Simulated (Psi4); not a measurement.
# wB97M-V/6-31G(d) (spherical functions) run of C4H10S (diethyl sulfide)

What is the vertical ionisation energy of C4H10S (diethyl sulfide) at wB97M-V/6-31G* (spherical functions)? 

The results are computed with Psi4 1.11.

1 further run of the same task is left out (set aside as unsound or not needed).

## (1) The system as given

C4H10S has 15 atoms, charge 0, and is taken as a singlet. SMILES: `CCSCC`. Geometry: relaxed at PBE0-D4/def2-TZVP. This is one conformer, not always the lowest.

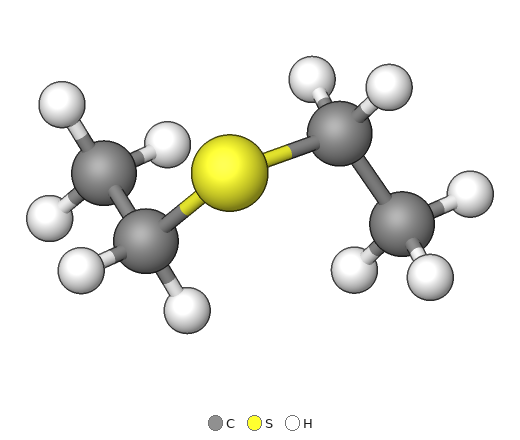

The structure, seen from a chosen angle (carbon grey, sulfur yellow, hydrogen white).

## (2) The energy at wB97M-V/6-31G(d) (spherical functions)

Input file calc.dat:

```
memory 1600 mb

molecule molecule1 {
  C     -3.72937451     0.14588686    -0.42556632
  C     -1.71832797    -1.47606508    -1.66088029
  S      0.44370769    -2.97990913     0.51003708
  C      1.97778736    -0.30254515     1.96890565
  C      3.49996176     1.33414664     0.17876809
  H     -4.80557353    -0.94354025     0.95657936
  H     -5.03952163     0.87853368    -1.84645140
  H     -2.90488700     1.76916160     0.54688674
  H     -2.58079897    -3.06211221    -2.66432486
  H     -0.65044373    -0.40232269    -3.06513577
  H      0.58033489     0.81598374     2.99937331
  H      3.20724318    -1.16161465     3.38922380
  H      4.90931950     0.21127138    -0.82543237
  H      2.29488341     2.24688436    -1.22662123
  H      4.47468249     2.83024282     1.22000719
  units au
  symmetry c1
}

set reference rks
set puream true
set e_convergence 1e-09
set d_convergence 1e-08
set scf_type pk
set dft_radial_points 99
set dft_spherical_points 590

energy("wb97m-v/6-31G*")
```

Started as:

```bash
$ psi4 -i calc.dat -o calc.out -n 1
```

calc.out:

```text
[...]
  Running in c1 symmetry.
[...]
  Nuclear repulsion =  240.363205614382622
[...]
  Multiplicity = 1
[...]
  Nalpha       = 25
  Nbeta        = 25
[...]
    Number of basis functions: 94
[...]
   @RKS iter   1:  -556.31625360230214   -5.35017e-01   5.86429e-03 DIIS/ADIIS
[...]
   @RKS iter  11:  -556.48909557046375   -5.80940e-11   8.20051e-09 DIIS
[...]
    Orbital Energies [Eh]
    ---------------------
    Doubly Occupied:
       1A    -89.160581     2A    -10.371822     3A    -10.371791
       4A    -10.342015     5A    -10.342007     6A     -8.095306
       7A     -6.006019     8A     -6.002238     9A     -5.995972
      10A     -0.937525    11A     -0.881955    12A     -0.806244
      13A     -0.744647    14A     -0.672338    15A     -0.578229
      16A     -0.564706    17A     -0.521498    18A     -0.517178
      19A     -0.496781    20A     -0.478070    21A     -0.460579
      22A     -0.449858    23A     -0.421676    24A     -0.384065
      25A     -0.304830
[...]
  @RKS Final Energy:  -556.48909557046375
   => Energetics <=
    Nuclear Repulsion Energy =            240.3632056143826219
    One-Electron Energy =               -1238.7461104180213169
    Two-Electron Energy =                 478.8938998796714941
    DFT Exchange-Correlation Energy =     -37.1949959776653927
    Empirical Dispersion Energy =           0.0000000000000000
    VV10 Nonlocal Energy =                  0.1949053311688148
    Total Energy =                       -556.4890955704637463
[...]
 Multipole Moments:
 ------------------------------------------------------------------------------------
     Multipole            Electronic (a.u.)      Nuclear  (a.u.)        Total (a.u.)
 ------------------------------------------------------------------------------------
 L = 1.  Multiply by 2.5417464519 to convert [e a0] to [Debye]
 Dipole X            :          0.9228545           -1.0241502           -0.1012957
 Dipole Y            :         -6.1470853            6.8213404            0.6742551
 Dipole Z            :          1.0466828           -1.1615518           -0.1148689
 Magnitude           :                                                    0.6914302
[...]
```

Run time: 5.6 min. Hardware: 1 thread of AMD EPYC 9R14 (Zen 4), shared host; peak memory 1 GiB.

## (3) The doublet cation at the same level

Input file input.inp:

```
memory 1.6 GB

molecule {
  1 2
  C
  C 1 r2
  S 2 r3 1 a3
  C 3 r4 2 a4 1 d4
  C 4 r5 3 a5 2 d5
  H 1 r6 2 a6 3 d6
  H 1 r7 6 a7 2 d7
  H 1 r8 6 a8 7 d8
  H 2 r9 1 a9 6 d9
  H 2 r10 9 a10 1 d10
  H 4 r11 5 a11 3 d11
  H 4 r12 11 a12 5 d12
  H 5 r13 4 a13 11 d13
  H 5 r14 13 a14 4 d14
  H 5 r15 13 a15 14 d15

  r2 = 1.515429
  r3 = 1.806102
  a3 = 114.83616
  r4 = 1.806191
  a4 = 102.17823
  d4 = -63.08021
  r5 = 1.515367
  a5 = 114.83741
  d5 = -63.10007
  r6 = 1.091617
  a6 = 110.87137
  d6 = -55.68497
  r7 = 1.093769
  a7 = 108.48785
  d7 = 121.44743
  r8 = 1.092269
  a8 = 107.94214
  d8 = 116.03256
  r9 = 1.093017
  a9 = 110.56298
  d9 = 61.08476
  r10 = 1.09288
  a10 = 106.54748
  d10 = -120.98033
  r11 = 1.092958
  a11 = 111.22415
  d11 = -125.06602
  r12 = 1.093089
  a12 = 106.5518
  d12 = 120.55789
  r13 = 1.09164
  a13 = 110.87672
  d13 = 179.22001
  r14 = 1.092264
  a14 = 107.94615
  d14 = -122.51819
  r15 = 1.093819
  a15 = 108.48312
  d15 = -116.02738
  units angstrom
  symmetry c1
}

set basis 6-31G*
set reference uks
set puream true
set e_convergence 1e-09
set d_convergence 1e-08
set scf_type pk
set dft_radial_points 99
set dft_spherical_points 590
set maxiter 200

e_tot = energy("wb97m-v")
```

Started as:

```bash
$ psi4 input.inp input.out -n 1
```

input.out:

```text
[...]
  Running in c1 symmetry.
[...]
  Nuclear repulsion =  240.363184394114285
[...]
  Multiplicity = 2
[...]
  Nalpha       = 25
  Nbeta        = 24
[...]
    Number of basis functions: 94
[...]
   @UKS iter   1:  -556.02351441794713   -2.42279e-01   5.64817e-03 DIIS/ADIIS
[...]
   @UKS iter  14:  -556.17929066088936   -7.61702e-12   8.91062e-09 DIIS
[...]
   @S^2 Observed:                7.525608296E-01
[...]
    Orbital Energies [Eh]
    ---------------------
    Alpha Occupied:
       1A    -89.487583     2A    -10.590744     3A    -10.590713
       4A    -10.528679     5A    -10.528671     6A     -8.418368
       7A     -6.333766     8A     -6.324620     9A     -6.320736
      10A     -1.193422    11A     -1.090284    12A     -1.029697
      13A     -0.948582    14A     -0.891244    15A     -0.787652
      16A     -0.787150    17A     -0.724387    18A     -0.719263
      19A     -0.717302    20A     -0.673508    21A     -0.652221
      22A     -0.647550    23A     -0.631769    24A     -0.624048
      25A     -0.601014
    Alpha Virtual:
[...]
  @UKS Final Energy:  -556.17929066088936
   => Energetics <=
    Nuclear Repulsion Energy =            240.3631843941142847
    One-Electron Energy =               -1227.0951992747479835
    Two-Electron Energy =                 467.3956163506891244
    DFT Exchange-Correlation Energy =     -37.0356159730124901
    Empirical Dispersion Energy =           0.0000000000000000
    VV10 Nonlocal Energy =                  0.1927238420676134
    Total Energy =                       -556.1792906608893645
[...]
 Multipole Moments:
 ------------------------------------------------------------------------------------
     Multipole            Electronic (a.u.)      Nuclear  (a.u.)        Total (a.u.)
 ------------------------------------------------------------------------------------
 L = 1.  Multiply by 2.5417464519 to convert [e a0] to [Debye]
 Dipole X            :          4.8051218           -4.8534688           -0.0483470
 Dipole Y            :         -2.9223331            2.9518277            0.0294946
 Dipole Z            :          4.0408711           -4.0815845           -0.0407134
 Magnitude           :                                                    0.0697492
[...]
```

Wall time 7.7 min (1 thread of AMD EPYC 9R14 (Zen 4), shared host); peak memory 1 GiB.

## (4) What came out

Level: wB97M-V/6-31G* (spherical functions).

| quantity | value |
| --- | --- |
| singlet C4H10S: total energy | -556.48910 Eh |
| singlet C4H10S: dipole moment | 1.76 D |
| singlet C4H10S: HOMO energy | -8.29 eV |
| singlet C4H10S: LUMO energy | 3.84 eV |
| singlet C4H10S: HOMO–LUMO gap | 12.13 eV |
| doublet cation: total energy | -556.17929 Eh |
| doublet cation: HOMO energy (highest over α and β) | -16.35 eV |
| doublet cation: LUMO energy (lowest over α and β) | -8.49 eV |
| doublet cation: ⟨S²⟩ | 0.753 |
| vertical ionisation energy (to the doublet cation) | 8.430 eV |

In words: The vertical ionisation energy comes to 8.43 eV (813 kJ/mol). The negative HOMO energy of the first species, 8.29 eV, lies 0.14 eV below that difference.
